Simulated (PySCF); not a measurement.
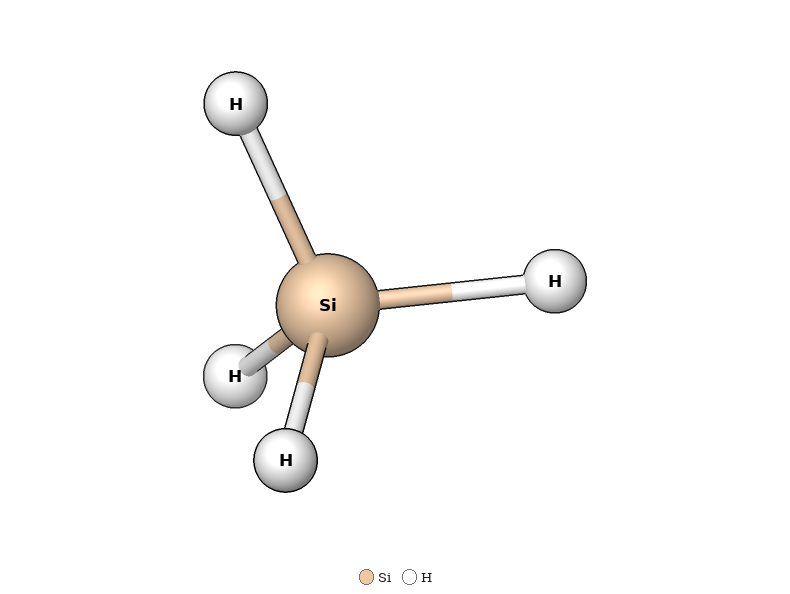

Figure made from data computed with PySCF.

Rendered structure (ball-and-stick style).

Q: Give the formula.

A: SiH₄, 5 atoms: 1 silicon and 4 hydrogen.

Q: How many bonds of each kind are drawn?

A: 4 Si–H. Sticks follow a distance rule.

Q: What is the point group of this geometry?

A: Td.

Q: How many atoms are distinct by symmetry?

A: 2: 1 Si, 4 H.

The PBE0-D4/def2-TZVP relaxation behind this (5 atoms in its input) took 3.4 s of wall time on 4 threads of Arm Neoverse V2. The host was shared, so the time is rough.
